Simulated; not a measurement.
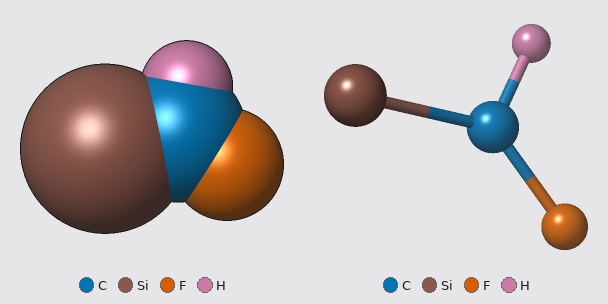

Both panels show the same species.

The geometry was computed by an optimisation with PBE0-D4/def2-TZVP. No frequency run is at hand to confirm it as a minimum.

Describe the molecule.

It has 4 atoms: 1 carbon, 1 hydrogen, 1 fluorine and 1 silicon (CHFSi). The point group is Cs. All atoms lie on one plane. Coordination: 1 C trigonal planar.

Timing: the PBE0-D4/def2-TZVP run behind this (4 atoms in its input) took 18 s of wall time on 2 threads of Arm Neoverse V1. The host was shared with other jobs. The program was a development build.
